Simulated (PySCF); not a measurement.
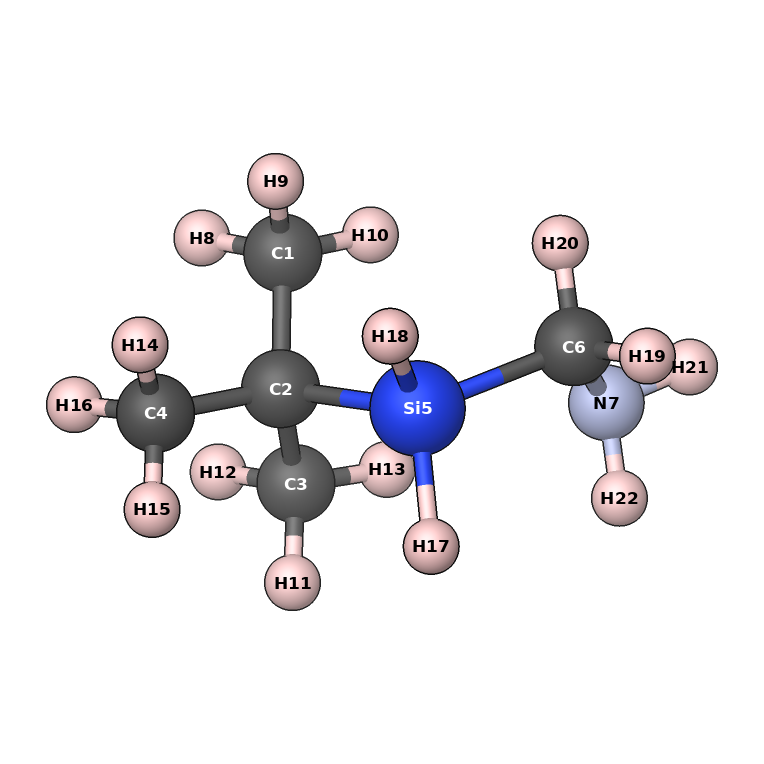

The geometry was computed by an optimisation with PBE0-D3(BJ)/def2-SVP. No frequency run is at hand to confirm it as a minimum. Method: delta-SCF UKS SCAN, pcX-2 on the ionised atom, pcseg-1 elsewhere, spin-free X2C (PySCF 2.14.0).

Give the core-electron binding energies (to vacuum; p and d levels without spin–orbit splitting) of C1 1s, C2 1s, Si5 1s, Si5 2p, C6 1s, N7 1s.

| atom | level | binding energy (eV) |
| --- | --- | --- |
| C1 | 1s | 290.2 |
| C2 | 1s | 289.9 |
| Si5 | 1s | 1845.6 |
| Si5 | 2p | 106.1 |
| C6 | 1s | 290.7 |
| N7 | 1s | 405.0 |

Run time: the PySCF run behind this (22 atoms in its input) needed 3.8 min on one thread of Arm Neoverse N1, with a peak memory of 0.76 GiB. The host was shared, so the time is rough.
